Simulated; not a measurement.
CH2FNSi: geometry relaxation

- system: CH2FNSi, SMILES FC1=N[SiH2]1
- method: RKS PBE0-D4/def2-TZVP

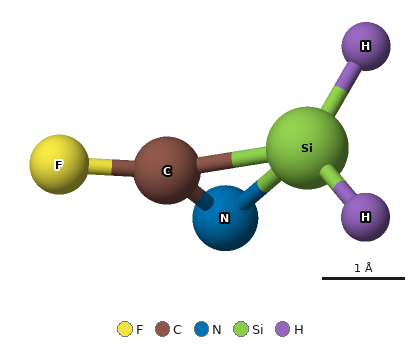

*The input geometry (ball-and-stick view, seen at a tilt).*

Bond lengths as drawn: C–F 1.33 Å, C–N 1.28 Å, C–Si 1.80 Å, H–Si 1.49 Å and N–Si 1.86 Å.

Summary

```json
{"quantity": "outcome", "value": "converged"}
{"quantity": "total energy", "value": "−13145.8520 eV"}
{"quantity": "mean-field energy", "value": "−13145.7647 eV"}
{"quantity": "largest force (length of the vector) at the end", "value": "0.004 eV/Å"}
{"quantity": "hardware", "value": "1 thread of Arm Neoverse V2, 112 GiB of memory available, shared host"}
{"quantity": "wall time", "value": "28 s"}
{"quantity": "peak memory", "value": "0.23 GiB"}
```

Input file
```yaml
crystal:
  periodic: [false, false, false]
  atoms:
    - { symbol: F, position_ang: [1.443584, -1.616004, 0.86185] }
    - { symbol: C, position_ang: [0.509957, -0.834753, 0.334957] }
    - { symbol: "N", position_ang: [-0.639454, -1.137645, -0.127245] }
    - { symbol: Si, position_ang: [-0.272749, 0.678949, -0.232427] }
    - { symbol: H, position_ang: [0.003793, 1.25527, -1.583003] }
    - { symbol: H, position_ang: [-1.003032, 1.590283, 0.699668] }
basis:
  gaussian: { orbitals: def2-TZVP }
hamiltonian:
  xc: pbe0
  dispersion: d4
output:
  forces: true
relax:
  f_tol: 0.003
  max_steps: 120
```

Run as:
```bash
dft run input.yaml --threads 1 --pin off --max-ram 2560MiB --backend cpu --events-out ev --progress --plain --runs-dir out
```

What the program printed
```
The last accepted step is kept in [file] (removed where the run ends without a failure and the disk answers)
Engine: dft, aarch64-unknown-linux-gnu
Functional definition: PBE0
  parameter a = 0.25
  parameter kappa = 0.804
  parameter beta = 0.06672455060314922
  exchange = (1 - a)*pbe_x(kappa = kappa, mu = beta*pi^2/3) + a*exact_x
  correlation = pbe_c(beta = beta)
847 factors; their error is unknown
mean field evaluation 1: about -13140.0391 eV, gradient 5.2e1 eV
mean field evaluation 2: about -13119.3684 eV, gradient 9.9e1 eV
mean field evaluation 4: about -13145.5772 eV, gradient 7.1e0 eV
mean field evaluation 8: about -13145.7143 eV, gradient 3.1e-1 eV
mean field evaluation 16: about -13145.7144 eV, gradient 5.5e-5 eV
mean field -13145.71437281 eV, -483.0960927155 hartree, gradient 5.5e-5 eV, S^2 0.000000; 0 other end points of the search recorded, 0 dependent functions left out
the calculation of the forces begins
reference -13145.71439819 eV, -483.0960936483 hartree; 19, 19 occupied and 123, 123 virtual orbitals, 847 factors
relax step   1: F+E_penalty+E_count = -13145.80128026 eV  Δ(F+E_penalty+E_count) = +0.000e0 eV  max|allowed force component| = 1.141e0 eV/Å  Δτ_max = 0.0000 Å  (27 SCF iters, accepted)
these checks for a lower state are left out or cut short: starts, cluster_reference, orbital_swaps, neighbouring_geometries, increment
847 factors; their error is unknown
mean field -13145.75127998 eV, -483.0974490288 hartree, gradient 1.6e-5 eV, S^2 0.000000; 0 other end points of the search recorded, 0 dependent functions left out
the calculation of the forces begins
reference -13145.75130533 eV, -483.0974499607 hartree; 19, 19 occupied and 123, 123 virtual orbitals, 847 factors
relax step   2: F+E_penalty+E_count = -13145.83839595 eV  Δ(F+E_penalty+E_count) = -3.712e-2 eV  max|allowed force component| = 6.821e-1 eV/Å  Δτ_max = 0.0191 Å  (33 SCF iters, accepted)
these checks for a lower state are left out or cut short: starts, cluster_reference, orbital_swaps, neighbouring_geometries, increment
847 factors; their error is unknown
mean field -13145.76340776 eV, -483.0978947168 hartree, gradient 1.6e-5 eV, S^2 0.000000; 0 other end points of the search recorded, 0 dependent functions left out
the calculation of the forces begins
reference -13145.76343299 eV, -483.0978956440 hartree; 19, 19 occupied and 123, 123 virtual orbitals, 847 factors
relax step   3: F+E_penalty+E_count = -13145.85074606 eV  Δ(F+E_penalty+E_count) = -1.235e-2 eV  max|allowed force component| = 1.827e-1 eV/Å  Δτ_max = 0.0202 Å  (32 SCF iters, accepted)
these checks for a lower state are left out or cut short: starts, cluster_reference, orbital_swaps, neighbouring_geometries, increment
847 factors; their error is unknown
mean field evaluation 32: about -13145.7135 eV, gradient 3.5e-3 eV
mean field -13145.76434335 eV, -483.0979290989 hartree, gradient 1.6e-5 eV, S^2 0.000000; 0 other end points of the search recorded, 0 dependent functions left out
the calculation of the forces begins
reference -13145.76436856 eV, -483.0979300254 hartree; 19, 19 occupied and 123, 123 virtual orbitals, 847 factors
relax step   4: F+E_penalty+E_count = -13145.85166932 eV  Δ(F+E_penalty+E_count) = -9.233e-4 eV  max|allowed force component| = 7.434e-2 eV/Å  Δτ_max = 0.0095 Å  (33 SCF iters, accepted)
these checks for a lower state are left out or cut short: starts, cluster_reference, orbital_swaps, neighbouring_geometries, increment
847 factors; their error is unknown
mean field -13145.76460800 eV, -483.0979388248 hartree, gradient 1.6e-5 eV, S^2 0.000000; 0 other end points of the search recorded, 0 dependent functions left out
the calculation of the forces begins
reference -13145.76463323 eV, -483.0979397519 hartree; 19, 19 occupied and 123, 123 virtual orbitals, 847 factors
relax step   5: F+E_penalty+E_count = -13145.85192290 eV  Δ(F+E_penalty+E_count) = -2.536e-4 eV  max|allowed force component| = 2.177e-2 eV/Å  Δτ_max = 0.0066 Å  (33 SCF iters, accepted)
these checks for a lower state are left out or cut short: starts, cluster_reference, orbital_swaps, neighbouring_geometries, increment
847 factors; their error is unknown
mean field -13145.76464433 eV, -483.0979401599 hartree, gradient 1.6e-5 eV, S^2 0.000000; 0 other end points of the search recorded, 0 dependent functions left out
the calculation of the forces begins
reference -13145.76466955 eV, -483.0979410867 hartree; 19, 19 occupied and 123, 123 virtual orbitals, 847 factors
relax step   6: F+E_penalty+E_count = -13145.85196097 eV  Δ(F+E_penalty+E_count) = -3.807e-5 eV  max|allowed force component| = 2.924e-3 eV/Å  Δτ_max = 0.0024 Å  (33 SCF iters, accepted)
847 factors; their error is unknown
mean field evaluation 64: about -13145.7137 eV, gradient 4.0e-1 eV
```

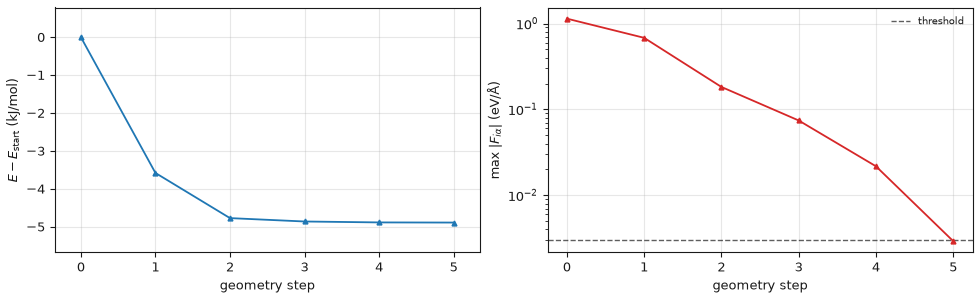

*Progress of the relaxation, step by step (the first geometry is step 0 here and step 1 in the log).*

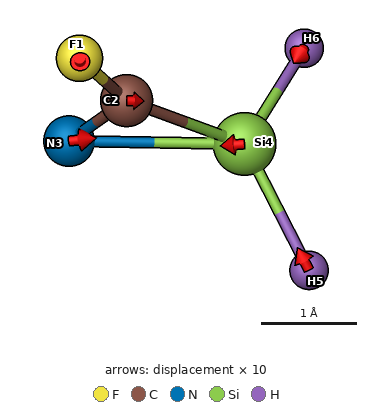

*The starting structure with the displacements as red arrows, magnified 10 times (ball-and-stick view, seen at a tilt). The two geometries are laid on each other by the best rigid fit.*

Over 5 geometry steps the energy falls by 4.89 kJ/mol. Largest force component: 1.1 eV/Å at the start, 0.0029 eV/Å at the end. The largest move after the best rigid fit is that of N3, 0.031 Å. By element the largest moves are N 0.031 Å, H 0.028 Å, Si 0.027 Å, F 0.024 Å, C 0.020 Å. Among the contacts that change: N3–Si4 1.856 → 1.801 Å, C2–Si4 1.796 → 1.766 Å, Si4–H5 1.494 → 1.477 Å, C2–N3 1.275 → 1.261 Å. Among the angles that change: F1–C2–Si4 158.2° → 160.4°. (Atoms are counted from 1 in the order of the input.)

```
mean field -13145.76464433 eV, -483.0979401599 hartree, gradient 1.6e-5 eV, S^2 0.000000; 1 other end points of the search recorded, 0 dependent functions left out
the calculation of the forces begins
reference -13145.76466955 eV, -483.0979410867 hartree; 19, 19 occupied and 123, 123 virtual orbitals, 847 factors
Total energy: -13145.85198619 eV, -483.1011499141 hartree
Atom 0 at     1.423081    -1.608338     0.851535 Å, force    -0.002924     0.002227    -0.001619 eV/Å
Atom 1 at     0.512982    -0.815359     0.333647 Å, force     0.001650    -0.002403     0.001075 eV/Å
Atom 2 at    -0.624058    -1.110873    -0.124507 Å, force     0.001452    -0.000484     0.000721 eV/Å
Atom 3 at    -0.284400     0.654600    -0.233931 Å, force    -0.000707     0.000524    -0.000387 eV/Å
Atom 4 at     0.001747     1.243412    -1.557545 Å, force     0.000324     0.000052    -0.000019 eV/Å
Atom 5 at    -0.987252     1.572658     0.684601 Å, force     0.000205     0.000084     0.000229 eV/Å
Dipole moment:     0.023830     0.562777    -0.072129 e Å
```

Trajectory as extended XYZ (Å, eV, eV/Å), 6 frames, from step=1 to step=6
```
6
Properties=species:S:1:pos:R:3:forces:R:3 step=1 energy=-13145.80128
F     1.4436   -1.6160    0.8619   -0.4573   0.2826  -0.2441
C     0.5100   -0.8348    0.3350   -0.7984   0.0867  -0.3627
N    -0.6395   -1.1376   -0.1272    1.1413   0.8868   0.3722
Si   -0.2727    0.6789   -0.2324   -0.0305  -0.9694   0.1286
H     0.0038    1.2553   -1.5830   -0.0444  -0.1047   0.3177
H    -1.0030    1.5903    0.6997    0.1893  -0.1820  -0.2117
6
Properties=species:S:1:pos:R:3:forces:R:3 step=2 energy=-13145.83840
F     1.4337   -1.6025    0.8554   -0.1971   0.0876  -0.1000
C     0.5045   -0.8263    0.3315   -0.1587   0.1549  -0.0926
N    -0.6328   -1.1316   -0.1254    0.3273   0.5080   0.0698
Si   -0.2806    0.6683   -0.2343    0.0131  -0.6821   0.1060
H     0.0064    1.2484   -1.5654   -0.0209  -0.0247   0.0736
H    -0.9891    1.5798    0.6919    0.0364  -0.0437  -0.0568
6
Properties=species:S:1:pos:R:3:forces:R:3 step=3 energy=-13145.85075
F     1.4247   -1.6004    0.8511   -0.0343  -0.0318  -0.0105
C     0.5066   -0.8173    0.3311    0.1827   0.0136   0.0788
N    -0.6281   -1.1119   -0.1261   -0.0707   0.0200  -0.0343
Si   -0.2774    0.6581   -0.2314   -0.0845  -0.0548  -0.0292
H     0.0034    1.2389   -1.5581    0.0081   0.0249  -0.0132
H    -0.9870    1.5686    0.6872   -0.0013   0.0281   0.0084
6
Properties=species:S:1:pos:R:3:forces:R:3 step=4 energy=-13145.85167
F     1.4208   -1.6091    0.8507    0.0406   0.0074   0.0168
C     0.5135   -0.8131    0.3336   -0.0206  -0.0743   0.0017
N    -0.6233   -1.1100   -0.1243    0.0138   0.0666  -0.0036
Si   -0.2813    0.6573   -0.2330   -0.0454  -0.0385  -0.0145
H     0.0013    1.2407   -1.5590    0.0067   0.0191  -0.0021
H    -0.9889    1.5703    0.6859    0.0049   0.0197   0.0016
6
Properties=species:S:1:pos:R:3:forces:R:3 step=5 energy=-13145.85192
F     1.4236   -1.6079    0.8517   -0.0117   0.0040  -0.0058
C     0.5127   -0.8156    0.3336    0.0218   0.0083   0.0084
N    -0.6240   -1.1118   -0.1243   -0.0189  -0.0152  -0.0062
Si   -0.2864    0.6534   -0.2346    0.0170   0.0173   0.0050
H     0.0024    1.2444   -1.5569   -0.0045  -0.0071   0.0001
H    -0.9862    1.5735    0.6845   -0.0037  -0.0073  -0.0017
6
Properties=species:S:1:pos:R:3:forces:R:3 step=6 energy=-13145.85196
F     1.4231   -1.6083    0.8515   -0.0029   0.0022  -0.0016
C     0.5130   -0.8154    0.3336    0.0016  -0.0024   0.0011
N    -0.6241   -1.1109   -0.1245    0.0015  -0.0005   0.0007
Si   -0.2844    0.6546   -0.2339   -0.0007   0.0005  -0.0004
H     0.0017    1.2434   -1.5575    0.0003   0.0001   0.0000
H    -0.9873    1.5727    0.6846    0.0002   0.0001   0.0002
```
